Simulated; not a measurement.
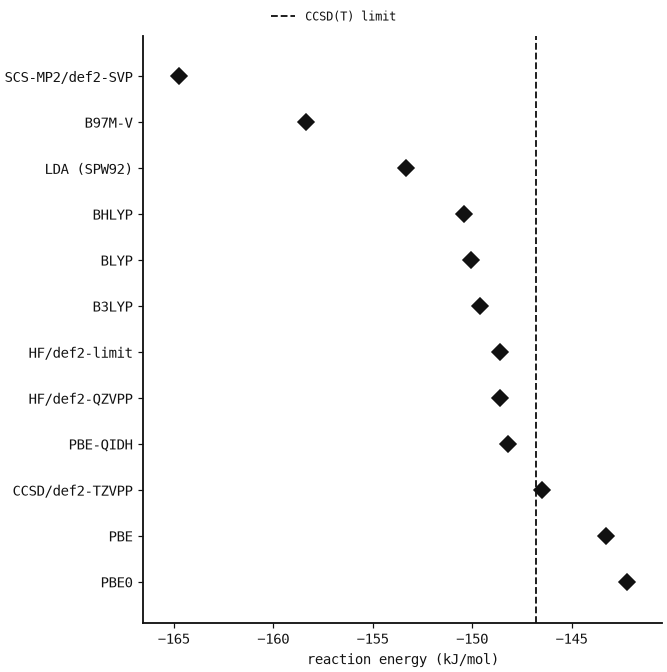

Electronic reaction energy of AlBH₄O ([BH2][AlH][OH]) + Si₂NH₄Cl (Cl[SiH]1N[SiH2]1) → BSi₂NH₅Cl (BN1[SiH2][SiH]1Cl) + AlH₃O ([OH][AlH2]) (SMILES in brackets) at several levels (functionals in def2-TZVPP unless a basis is named), isolated molecules at PBE0-D4 triple-zeta geometries, minima by their frequencies, no zero-point or thermal terms. The line is frozen-core CCSD(T) at the basis limit (MP2 extrapolated from triple and quadruple zeta, plus CCSD(T) less MP2 in a smaller set). PBE-QIDH holds a correlation term that converges slowly with the basis, so part of the distance to the limit is basis error. No dispersion term is added to BHLYP, BLYP, B3LYP, PBE-QIDH, PBE and PBE0. The distance of SCS-MP2/def2-SVP and CCSD/def2-TZVPP to the limit includes basis error.

Q: What do zero-point energy and temperature add?

A: Zero-point change −3.8 kJ/mol; at 298.15 K and 1 bar the CCSD(T) limit plus thermal terms gives an enthalpy of reaction of −151.2 and a free energy of −147.6 kJ/mol (harmonic PBE0-D4 modes, ideal gas).

Q: Give the values.

A:
```tsv
level	kJ/mol	less CCSD(T) limit
SCS-MP2/def2-SVP	−164.7	−18.0
B97M-V	−158.4	−11.6
LDA (SPW92)	−153.3	−6.6
BHLYP	−150.4	−3.6
BLYP	−150.1	−3.3
B3LYP	−149.6	−2.8
HF/def2-limit	−148.6	−1.8
HF/def2-QZVPP	−148.6	−1.8
PBE-QIDH	−148.2	−1.4
CCSD/def2-TZVPP	−146.5	0.3
PBE	−143.3	3.5
PBE0	−142.2	4.5
CCSD(T) limit	−146.8	0.0
```
